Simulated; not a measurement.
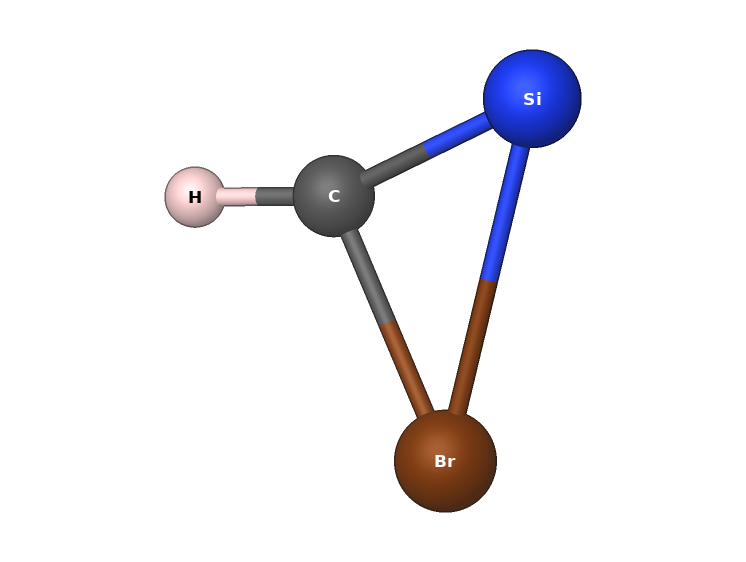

The picture shows a molecular structure as a ball-and-stick model. Every bond is drawn as one stick, whatever its order.

The computed structure is the end point of a PBE0-D4/def2-TZVP optimisation. No frequency run is at hand to confirm it as a minimum.

Description:

Formula CHBrSi. The point group is Cs. All atoms lie on one plane.

More results for the same structure follow; atom numbers are the same in all pictures, views and colours differ.

Shape

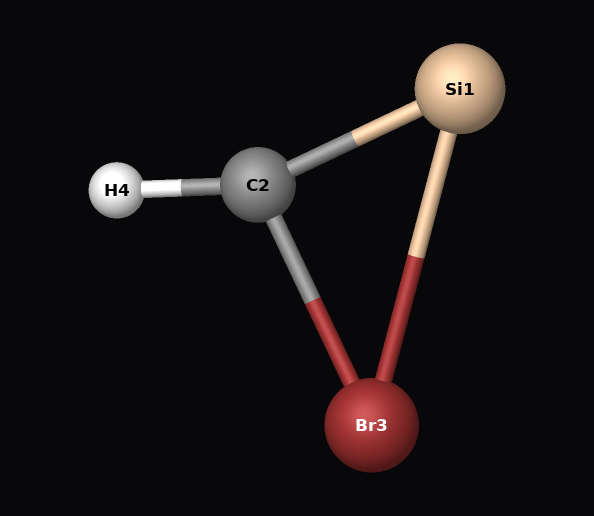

The atoms are numbered. No frequency run is at hand to confirm it as a minimum.

List the bonds and their lengths.

| bond | length (Å) |
| --- | --- |
| Si1–C2 | 1.705 |
| Si1–Br3 | 2.601 |
| C2–Br3 | 1.982 |
| C2–H4 | 1.078 |

Electronic properties

No frequency run is at hand to confirm it as a minimum. Level of theory: RKS PBE0-D4/def2-TZVPP.

Computed properties:

- HOMO energy (Kohn–Sham orbital): −6.27 eV
- LUMO energy (Kohn–Sham orbital): −2.05 eV
- HOMO–LUMO gap: 4.23 eV

Dipole moment

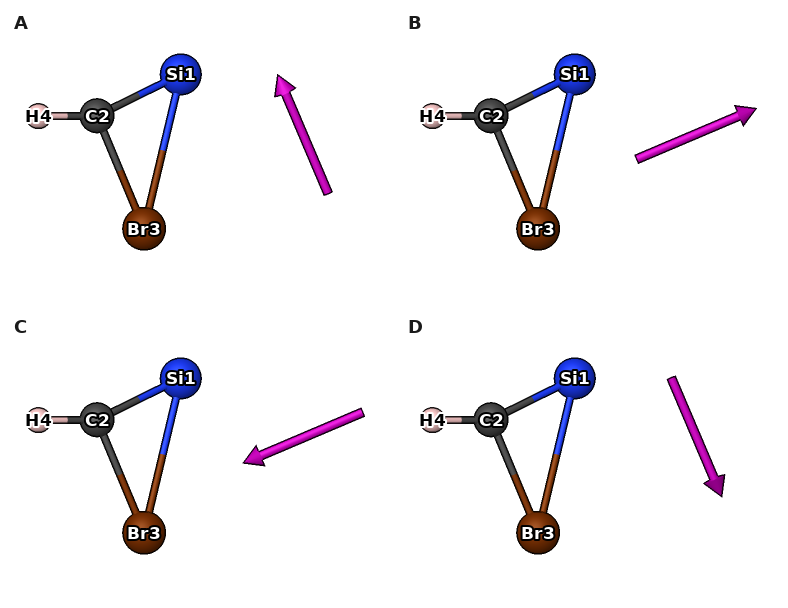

The same molecule four times, each with an arrow. No frequency run is at hand to confirm it as a minimum. Method: RKS PBE0-D4/def2-TZVP.

Which arrow points along the dipole moment, from the negative to the positive end?

Answer. A. The dipole moment is 0.73 D; it points from the side of Br3 to the side of H4 (the outermost atoms at the two ends).

Charges

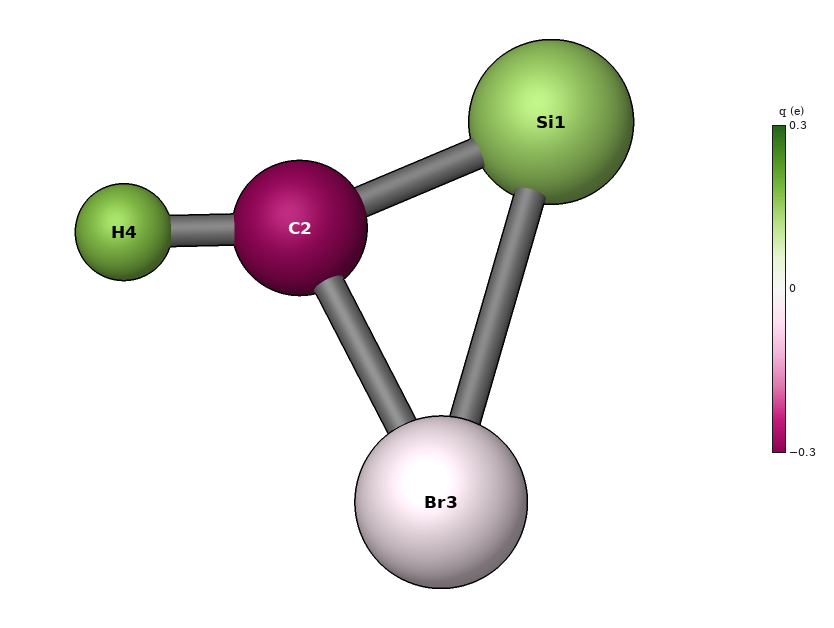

Atoms are coloured by their Mulliken charges. No frequency run is at hand to confirm it as a minimum. Properties computed with RKS PBE0-D4/def2-TZVP.

Give the Mulliken charges atom by atom.

```csv
atom,value (e)
Si1,0.15
C2,−0.29
Br3,−0.04
H4,0.18
```

Mulliken values depend strongly on the basis set and can even reverse the polarity of a bond.

Wall times with 4 atoms in the input: PBE0-D4/def2-TZVPP, 1.8 s; PBE0-D4/def2-TZVP, 76 s. They ran on 2 threads of Intel Xeon Platinum 8259CL. Launch command: `dft run in.yaml --threads 2 --pin off --events-out ev --progress --plain --max-ram 4352MiB`. This isn't a like-for-like benchmark. The hosts were shared with other jobs. The program was a development build.
